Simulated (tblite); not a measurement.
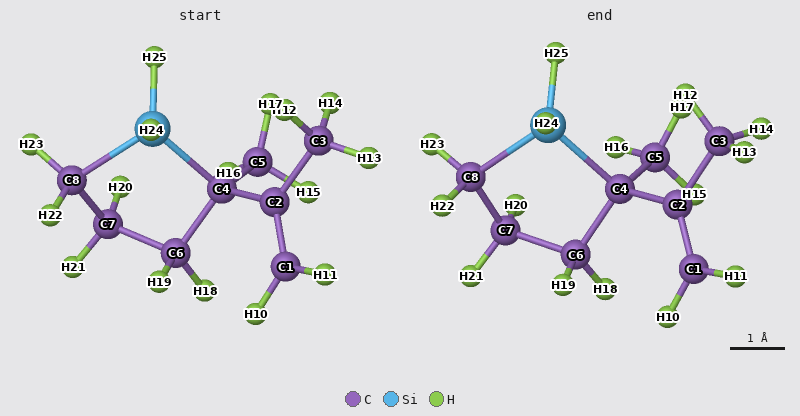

The structure of C₈H₁₆Si before (left) and after (right) a relaxation, at one scale.

A ball-and-stick model, seen at a tilt.

Level of theory: GFN2-xTB geometry optimisation, gas phase (tblite 0.8.0). 

**Describe what moved and what it gained.**

The energy falls by 11.4 kcal/mol in 145 geometry steps. An H atom moves most after the best rigid fit: 0.77 Å. Largest moves by element: H 0.77 Å, C 0.18 Å, Si 0.12 Å. Some distances before and after: C–Si 1.855 → 1.928 Å, C–C 1.495 → 1.536 Å, C–C 1.472 → 1.505 Å, C–H 1.122 → 1.092 Å. Among the angles between lasting bonds that change: C–C–Si 97.9° → 104.7°, C–Si–H 106.3° → 112.4°, H–C–H 112.5° → 106.7°. Among other motions, torsion angles change about C–C by about 45°, C–C by about 20°. Cost: 1.2 s on 1 thread of Arm Neoverse V2, with other jobs on the host.
